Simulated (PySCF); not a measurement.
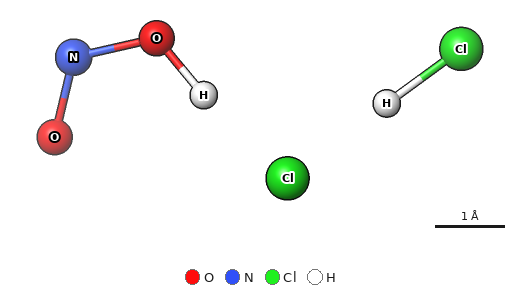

The input geometry (ball-and-stick view, seen on its broad side).

## NMR shielding calculation, with input and output: NH$_{2}$Cl$_{2}$O$_{2}$ (charge −1)

- system: NH$_{2}$Cl$_{2}$O$_{2}$, charge −1
- method: GIAO PBE0/pcSseg-1 NMR shielding, non-relativistic, gas phase (PySCF 2.14.0)

The geometry comes from this level: GFN2-xTB, proton held. Figures and captions count atoms from 1; the log counts them from 0 in places.

**Input file**
```
{"job": {"kind": "nmr", "xc": "PBE0", "basis": "pcSseg-1", "pop": false, "iso": false}, "charge": -1, "multiplicity": 1, "parts": [{"atoms": "0-2", "charge": -1, "multiplicity": 1}, {"atoms": "3-4", "charge": 0, "multiplicity": 1}, {"atoms": "5-6", "charge": 0, "multiplicity": 1}]}
O      0.349550     0.716100    -0.306680
N      0.498370    -0.081620     0.711950
O      0.264910    -1.262930     0.551620
Cl    -0.453560    -0.264130    -2.811750
H      0.028410     0.277200    -1.235790
Cl    -1.702180     2.471740    -3.809700
H     -1.165910     1.310720    -3.374220
```

The first line tells a small driver script what to run in PySCF; the rest is the geometry in Å.

Run on 1 CPU thread, shared host.

Launched with:
```bash
OMP_NUM_THREADS=1 python <driver script> task.json out
```

**What the program printed**
```
coarse grid: 7728 points
cycle   1  E = -1126.0483459498  dE =  3.683e-01  |g| = 9.398e-01  |ddm| = 2.335e+00
cycle   2  E = -1125.6802499788  dE =  3.681e-01  |g| = 1.752e+00  |ddm| = 1.414e+00
cycle   3  E = -1126.1930536911  dE = -5.128e-01  |g| = 3.391e-01  |ddm| = 9.526e-01
cycle   4  E = -1126.2105322019  dE = -1.748e-02  |g| = 1.535e-01  |ddm| = 2.847e-01
cycle   5  E = -1126.2146287654  dE = -4.097e-03  |g| = 3.439e-02  |ddm| = 1.104e-01
cycle   6  E = -1126.2148429646  dE = -2.142e-04  |g| = 4.191e-03  |ddm| = 2.769e-02
cycle   7  E = -1126.2148459569  dE = -2.992e-06  |g| = 1.172e-03  |ddm| = 4.265e-03
final grid: 67648 points
cycle   8  E = -1126.2609576424  dE = -7.731e-06  |g| = 1.320e-02  |ddm| = 1.430e-02
cycle   9  E = -1126.2608944852  dE =  6.316e-05  |g| = 2.325e-02  |ddm| = 1.688e-02
cycle  10  E = -1126.2609836988  dE = -8.921e-05  |g| = 2.846e-03  |ddm| = 1.133e-02
cycle  11  E = -1126.2609849230  dE = -1.224e-06  |g| = 1.160e-03  |ddm| = 2.203e-03
cycle  12  E = -1126.2609851640  dE = -2.410e-07  |g| = 1.452e-04  |ddm| = 7.351e-04
cycle  13  E = -1126.2609851686  dE = -4.584e-09  |g| = 2.115e-05  |ddm| = 1.464e-04
cycle  14  E = -1126.2609851687  dE = -8.868e-11  |g| = 8.491e-06  |ddm| = 2.782e-05
```

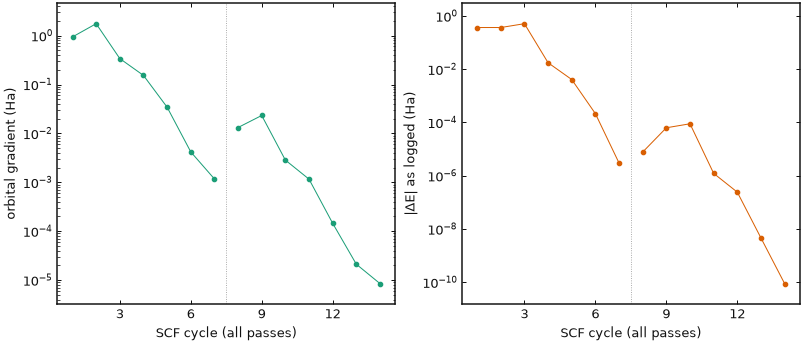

Convergence of the self-consistent field: orbital gradient and size of the energy change against the SCF cycle. The dotted line marks the change from a coarse to the final integration grid. The first 7 cycles use a coarse grid, the final grid takes over at cycle 8, and the field converges after 14 cycles in all.

```
converged SCF energy = -1126.2609851687

GIAO shielding tensors (ppm)
atom      isotropic    diamagn.    paramagn.     s11        s22        s33       span
  0 O     -206.356     394.456    -600.813   -662.349    -58.130    101.410    763.759
  1 N     -414.332     301.657    -715.989  -1033.423   -253.228     43.655   1077.078
  2 O     -605.562     400.582   -1006.145  -1500.980   -527.572    211.864   1712.844
  3 Cl     931.499    1148.910    -217.411    799.969    935.881   1058.647    258.678
  4 H       11.668      20.460      -8.792     -0.905      1.634     34.274     35.179
  5 Cl     934.942    1147.962    -213.020    825.475    826.990   1152.362    326.887
  6 H       18.991      20.640      -1.650      1.628      1.983     53.361     51.733
```

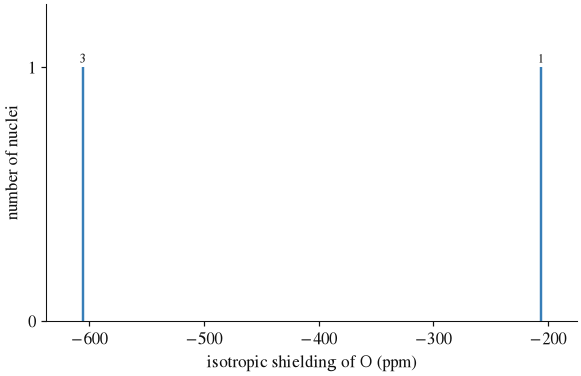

Isotropic shieldings of the oxygen nuclei in this fixed geometry, labelled by atom number; shielding grows to the right, so chemical shift grows to the left. The least shielded is O3 (−605.6 ppm), the most shielded O1 (−206.4 ppm).

**Results in brief**

| quantity | value |
| --- | --- |
| outcome | converged |
| total energy | −1126.260985 hartree |
| HOMO | −3.04 eV |
| LUMO | 2.51 eV |
| isotropic shielding, O | −605.6 to −206.4 ppm |
| isotropic shielding, N | −414.3 ppm |
| isotropic shielding, Cl | 931.5 to 934.9 ppm |
| isotropic shielding, H | 11.7 to 19.0 ppm |
| wall time | 5.2 s |
| peak memory | 0.49 GiB |

Hardware: one thread of Arm Neoverse V1. The machine was shared with other jobs.
